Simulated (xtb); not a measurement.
Geometry relaxation of CH3ClFOSi (part 1 of 4)

CH3ClFOSi, multiplicity 2, computed with GFN2-xTB (xtb 6.7.1).

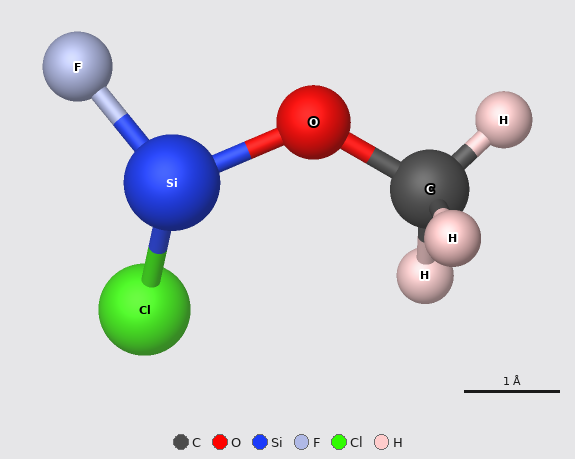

Figure 1. The structure as given in the input (ball-and-stick view, seen at a tilt). Bond lengths as drawn: Cl–Si 2.06 Å, C–H 1.09 to 1.37 Å, C–O 1.41 Å, F–Si 1.59 Å and O–Si 1.62 Å.

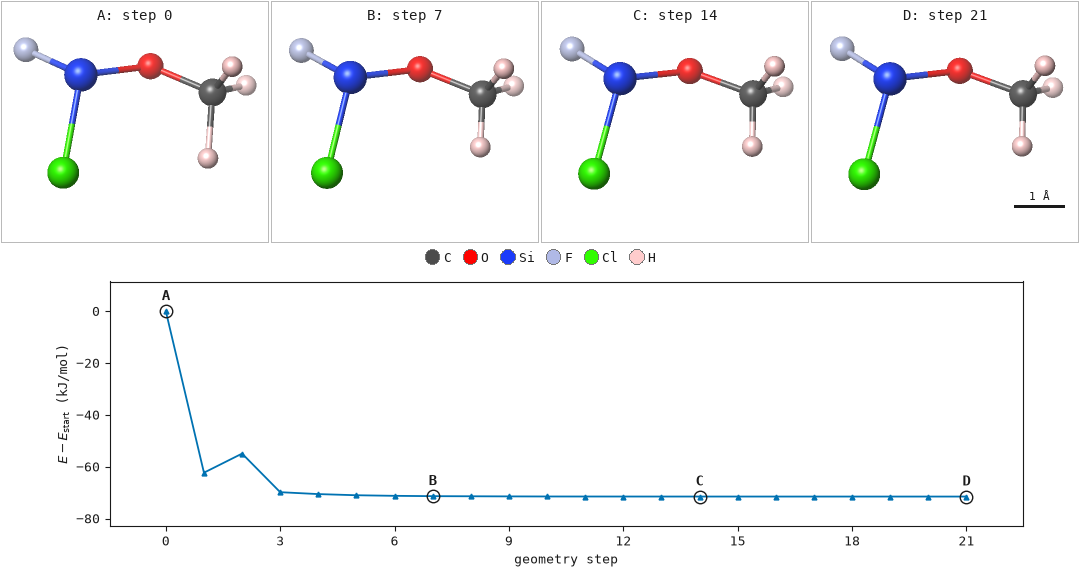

Figure 2. Frames of the relaxation (ball-and-stick view, seen at a tilt) above the curves, on which the letters mark them (steps are counted from 0).

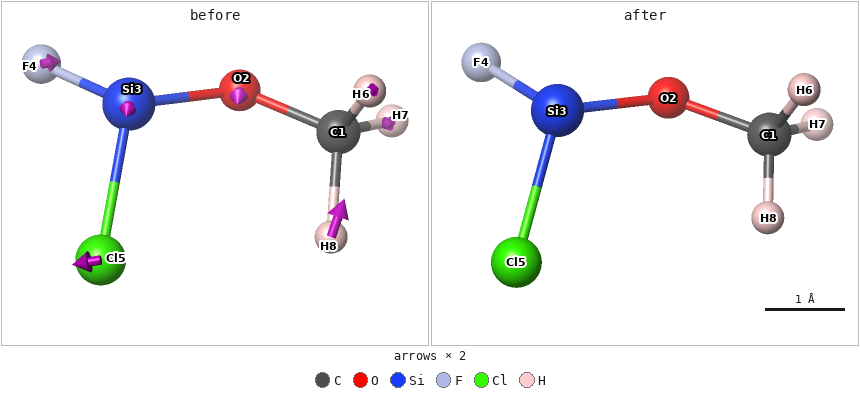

Figure 3. Before (left) and after (right) the relaxation, at one scale (ball-and-stick view, seen at a tilt). The pink arrows give the displacements, magnified 2 times. The largest move after the best rigid fit is that of H8, 0.26 Å. Largest moves by element: H 0.26 Å, Cl 0.19 Å, O 0.14 Å, F 0.13 Å, Si 0.12 Å, C 0.04 Å. Among the contacts that change: C1–H8 1.367 → 1.092 Å, Si3–Cl5 2.059 → 2.022 Å, Si3–F4 1.588 → 1.610 Å, C1–O2 1.415 → 1.396 Å. Among the angles that change: O2–Si3–F4 105.6° → 99.0°, C1–O2–Si3 127.1° → 132.2°, O2–Si3–Cl5 110.7° → 113.0°. Over 21 geometry steps the energy falls by 71.5 kJ/mol. (Atoms are counted from 1 in the order of the input.)

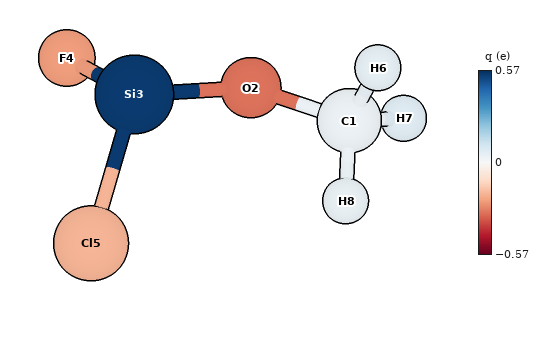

Figure 4. Mulliken charges, as the colour of each atom (ball-and-stick view, seen at a tilt; atoms are numbered from 1 in the order of the input). By element: C +0.03, O −0.31, Si +0.55, F −0.24, Cl −0.19 and H +0.04 to +0.07 e.

The input that produced these results follows, with the program's output.

### Input file (coord)
```
$coord
     -0.523372878298     -1.432072251764      1.856327105099  c
      0.868410412489     -1.584951095246     -0.421359792912  o
      2.308381719454      0.701050597714     -1.863598771227  si
      3.014950317451     -0.372124868461     -4.575544732677  f
     -0.066248128751      3.747667055835     -2.323936055186  cl
      0.733483967191     -1.159762717205      3.472798832104  h
     -1.530407930111     -3.213517069449      2.088574445816  h
     -2.234790114982      0.500210505188      1.774830776249  h
$end
```

### File .CHRG
```
0
```

### File .UHF
```
1
```

Launch command:
```bash
xtb coord --norestart --opt vtight > out.txt
```

### Log
```
* xtb version 6.7.1
   ID    Z sym.   atoms
    1    6 c      1
    2    8 o      2
    3   14 si     3
    4    9 f      4
    5   17 cl     5
    6    1 h      6-8

           -------------------------------------------------
          |                Calculation Setup                |
           -------------------------------------------------

          program call               : xtb coord --norestart --opt vtight
          coordinate file            : coord
          omp threads                :                     1

           -------------------------------------------------
          |                 G F N 2 - x T B                 |
           -------------------------------------------------

      * Hamiltonian:
        H0-scaling (s, p, d)           1.850000    2.230000    2.230000
        zeta-weighting                 0.500000
      * Dispersion:
        s8                             2.700000
        a1                             0.520000
        a2                             5.000000
        s9                             5.000000
      * Repulsion:
        kExp                           1.500000    1.000000
        rExp                           1.000000
      * Coulomb:
        alpha                          2.000000
        third order                    shell-resolved
        anisotropic                    true
        a3                             3.000000
        a5                             4.000000
        cn-shift                       1.200000
        cn-exp                         4.000000
        max-rad                        5.000000

          ...................................................
          :                      SETUP                      :
          :.................................................:
          :  # basis functions                  35          :
          :  # atomic orbitals                  33          :
          :  # shells                           15          :
          :  # electrons                        31          :
          :  max. iterations                   250          :
          :  Hamiltonian                  GFN2-xTB          :
          :  restarted?                      false          :
          :  GBSA solvation                  false          :
          :  PC potential                    false          :
          :  electronic temp.          300.0000000     K    :
          :  accuracy                    1.0000000          :
          :  -> integral cutoff          0.2500000E+02      :
          :  -> integral neglect         0.1000000E-07      :
          :  -> SCF convergence          0.1000000E-05 Eh   :
          :  -> wf. convergence          0.1000000E-03 e    :
          :  Broyden damping             0.4000000          :
          :  net charge                          0          :
          :  unpaired electrons                  1          :
          ...................................................

 iter      E             dE          RMSdq      gap      omega  full diag
   1    -18.8426222 -0.188426E+02  0.668E+00    4.20       0.0  T
   2    -18.8689677 -0.263455E-01  0.373E+00    4.24       1.0  T
   3    -18.8716027 -0.263500E-02  0.138E+00    4.30       1.0  T
   4    -18.8720241 -0.421422E-03  0.553E-01    4.30       1.0  T
   5    -18.8720790 -0.549016E-04  0.183E-01    4.31       1.0  T
   6    -18.8721453 -0.662911E-04  0.130E-01    4.31       1.0  T
   7    -18.8721987 -0.533852E-04  0.520E-02    4.31       1.0  T
   8    -18.8721967  0.203309E-05  0.443E-02    4.31       1.0  T
   9    -18.8722024 -0.575802E-05  0.213E-02    4.31       1.7  T
  10    -18.8722016  0.812540E-06  0.245E-02    4.31       1.4  T
  11    -18.8722042 -0.258638E-05  0.843E-03    4.31       4.2  T
  12    -18.8722045 -0.263955E-06  0.199E-03    4.31      17.8  T
  13    -18.8722044  0.565988E-08  0.211E-03    4.31      16.8  T
  14    -18.8722045 -0.120394E-07  0.137E-03    4.31      25.7  T
  15    -18.8722045 -0.589786E-08  0.693E-04    4.31      51.0  T
  16    -18.8722045 -0.152698E-08  0.329E-04    4.31     107.4  T

   *** convergence criteria satisfied after 16 iterations ***

         #    Occupation            Energy/Eh            Energy/eV
      -------------------------------------------------------------
         1        2.0000           -1.0594639             -28.8295
       ...           ...                  ...                  ...
        10        2.0000           -0.5235105             -14.2454
        11        2.0000           -0.4969640             -13.5231
        12        2.0000           -0.4668059             -12.7024
        13        2.0000           -0.4547106             -12.3733
        14        2.0000           -0.4426807             -12.0460
        15        2.0000           -0.4418958             -12.0246
        16        1.0000           -0.3325033              -9.0479 (HOMO)
        17                         -0.1740319              -4.7356 (LUMO)
        18                         -0.1555846              -4.2337
        19                         -0.1278676              -3.4795
        20                         -0.0933704              -2.5407
        21                         -0.0203883              -0.5548
       ...                                ...                  ...
        33                          0.9136233              24.8610
      -------------------------------------------------------------
                  HL-Gap            0.1584714 Eh            4.3122 eV
             Fermi-level           -0.3202336 Eh           -8.7140 eV

 SCC (total)                   0 d,  0 h,  0 min,  0.007 sec
 SCC setup                      ...        0 min,  0.000 sec (  1.178%)
 Dispersion                     ...        0 min,  0.000 sec (  0.550%)
 classical contributions        ...        0 min,  0.000 sec (  0.124%)
 integral evaluation            ...        0 min,  0.001 sec ( 11.677%)
 iterations                     ...        0 min,  0.004 sec ( 65.411%)
 molecular gradient             ...        0 min,  0.001 sec ( 19.460%)
 printout                       ...        0 min,  0.000 sec (  1.373%)

         :::::::::::::::::::::::::::::::::::::::::::::::::::::
         ::                     SUMMARY                     ::
         :::::::::::::::::::::::::::::::::::::::::::::::::::::
         :: total energy             -18.797241212911 Eh    ::
         :: gradient norm              0.095540922274 Eh/a0 ::
         :: HOMO-LUMO gap              4.312225935687 eV    ::
         ::.................................................::
         :: SCC energy               -18.872201403438 Eh    ::
         :: -> isotropic ES            0.039781955655 Eh    ::
         :: -> anisotropic ES         -0.001762898967 Eh    ::
         :: -> anisotropic XC          0.000730820167 Eh    ::
         :: -> dispersion             -0.005200468156 Eh    ::
         :: repulsion energy           0.074960190526 Eh    ::
         :: add. restraining           0.000000000000 Eh    ::
         :: total charge              -0.000000000000 e     ::
         :::::::::::::::::::::::::::::::::::::::::::::::::::::

      -----------------------------------------------------------
     |                   =====================                   |
     |                        A N C O P T                        |
     |                   =====================                   |
     |               Approximate Normal Coordinate               |
     |                Rational Function Optimizer                |
      -----------------------------------------------------------

          ...................................................
          :                      SETUP                      :
          :.................................................:
          :   optimization level         verytight          :
          :   max. optcycles                   200          :
          :   ANC micro-cycles                  20          :
          :   degrees of freedom                18          :
          :.................................................:
          :   RF solver                   davidson          :
          :   write xtbopt.log                true          :
          :   linear?                        false          :
          :   energy convergence         0.1000000E-06 Eh   :
          :   grad. convergence          0.2000000E-03 Eh/α :
          :   maximum RF displ.          1.0000000          :
          :   Hlow (freq-cutoff)         0.1000000E-01      :
          :   Hmax (freq-cutoff)         5.0000000          :
          :   S6 in model hess.         20.0000000          :
          ...................................................

generating ANC from exact Hessian ...
Using Lindh-Hessian (1995)
 Shifting diagonal of input Hessian by    7.5523227227100170E-003
 Lowest  eigenvalues of input Hessian
    0.000000    0.000000    0.000000    0.000000    0.000000    0.000000
    0.010000    0.015565    0.026685    0.033000    0.044569    0.047410
    0.069264    0.095459    0.125640    0.141384    0.198450    0.280906
 Highest eigenvalues
    0.337243    0.791649    1.066386    1.180270    1.607968    1.897794

........................................................................
.............................. CYCLE    1 ..............................
........................................................................

 iter      E             dE          RMSdq      gap      omega  full diag
   1    -18.8722045 -0.188722E+02  0.938E-06    4.31       0.0  T
   2    -18.8722045 -0.390799E-13  0.614E-06    4.31    5754.8  T
   3    -18.8722045  0.355271E-13  0.200E-06    4.31   17651.9  T
     SCC iter.                  ...        0 min,  0.001 sec
     gradient                   ...        0 min,  0.001 sec
 * total energy  :   -18.7972412 Eh     change       -0.4482636E-09 Eh
   gradient norm :     0.0955407 Eh/α   predicted     0.0000000E+00 (-100.00%)
   displ. norm   :     0.3780339 α      lambda       -0.3044092E-01
   maximum displ.:     0.2114065 α      in ANC's #9, #8, #12, ...

........................................................................
.............................. CYCLE    2 ..............................
........................................................................

 iter      E             dE          RMSdq      gap      omega  full diag
   1    -18.9055192 -0.189055E+02  0.630E-01    4.40       0.0  T
   2    -18.9056801 -0.160909E-03  0.354E-01    4.40       1.0  T
   3    -18.9056977 -0.176424E-04  0.121E-01    4.40       1.0  T
   4    -18.9057037 -0.597148E-05  0.588E-02    4.40       1.0  T
   5    -18.9057053 -0.165412E-05  0.425E-02    4.40       1.0  T
   6    -18.9057069 -0.158153E-05  0.286E-02    4.40       1.2  T
   7    -18.9057084 -0.152284E-05  0.138E-02    4.40       2.6  T
   8    -18.9057091 -0.616672E-06  0.620E-03    4.40       5.7  T
   9    -18.9057091 -0.677575E-07  0.341E-03    4.40      10.4  T
  10    -18.9057092 -0.348740E-07  0.133E-03    4.40      26.6  T
  11    -18.9057092 -0.364646E-08  0.685E-04    4.40      51.6  T
  12    -18.9057092 -0.102542E-08  0.373E-04    4.40      94.7  T
     SCC iter.                  ...        0 min,  0.003 sec
     gradient                   ...        0 min,  0.001 sec
 * total energy  :   -18.8209789 Eh     change       -0.2373773E-01 Eh
   gradient norm :     0.0486766 Eh/α   predicted    -0.1739561E-01 ( -26.72%)
   displ. norm   :     0.2880342 α      lambda       -0.1107595E-01
   maximum displ.:     0.1232789 α      in ANC's #9, #13, #12, ...

........................................................................
.............................. CYCLE    3 ..............................
........................................................................

 iter      E             dE          RMSdq      gap      omega  full diag
   1    -18.9261918 -0.189262E+02  0.531E-01    4.45       0.0  T
   2    -18.9262730 -0.811842E-04  0.297E-01    4.45       1.0  T
   3    -18.9262807 -0.772539E-05  0.976E-02    4.45       1.0  T
   4    -18.9262845 -0.376640E-05  0.438E-02    4.45       1.0  T
   5    -18.9262860 -0.144919E-05  0.273E-02    4.45       1.3  T
   6    -18.9262867 -0.766132E-06  0.131E-02    4.45       2.7  T
   7    -18.9262868 -0.727375E-07  0.427E-03    4.45       8.3  T
   8    -18.9262868 -0.294985E-07  0.198E-03    4.45      17.8  T
   9    -18.9262868 -0.915556E-08  0.116E-03    4.45      30.5  T
  10    -18.9262868 -0.426709E-08  0.546E-04    4.45      64.7  T
  11    -18.9262868 -0.638916E-09  0.266E-04    4.45     132.9  T
     SCC iter.                  ...        0 min,  0.002 sec
     gradient                   ...        0 min,  0.001 sec
 * total energy  :   -18.8181723 Eh     change        0.2806623E-02 Eh
   gradient norm :     0.1005104 Eh/α   predicted    -0.5997425E-02 (-313.69%)
   displ. norm   :     0.1684842 α      lambda       -0.1504783E-01
   maximum displ.:     0.0878111 α      in ANC's #13, #9, #12, ...

........................................................................
.............................. CYCLE    4 ..............................
........................................................................

 iter      E             dE          RMSdq      gap      omega  full diag
   1    -18.9132335 -0.189132E+02  0.294E-01    4.43       0.0  T
   2    -18.9132696 -0.361465E-04  0.170E-01    4.43       1.0  T
   3    -18.9132731 -0.347580E-05  0.498E-02    4.43       1.0  T
   4    -18.9132735 -0.370642E-06  0.223E-02    4.43       1.6  T
   5    -18.9132736 -0.744597E-07  0.999E-03    4.43       3.5  T
   6    -18.9132736 -0.145639E-07  0.382E-03    4.43       9.3  T
   7    -18.9132736 -0.241458E-07  0.253E-03    4.43      14.0  T
   8    -18.9132736 -0.107438E-07  0.137E-03    4.43      25.8  T
   9    -18.9132736 -0.310819E-08  0.102E-03    4.43      34.5  T
  10    -18.9132736 -0.356790E-08  0.301E-04    4.43     117.6  T
  11    -18.9132736 -0.224123E-09  0.981E-05    4.43     360.6  T
     SCC iter.                  ...        0 min,  0.002 sec
     gradient                   ...        0 min,  0.001 sec
 * total energy  :   -18.8238437 Eh     change       -0.5671429E-02 Eh
   gradient norm :     0.0149651 Eh/α   predicted    -0.7737497E-02 (  36.43%)
   displ. norm   :     0.0932414 α      lambda       -0.5104205E-03
   maximum displ.:     0.0643601 α      in ANC's #2, #4, #5, ...
```

Cost: the xtb run behind this (8 atoms in its input) took 0.12 s on one thread of Arm Neoverse V1. The host was shared, so the time is rough.
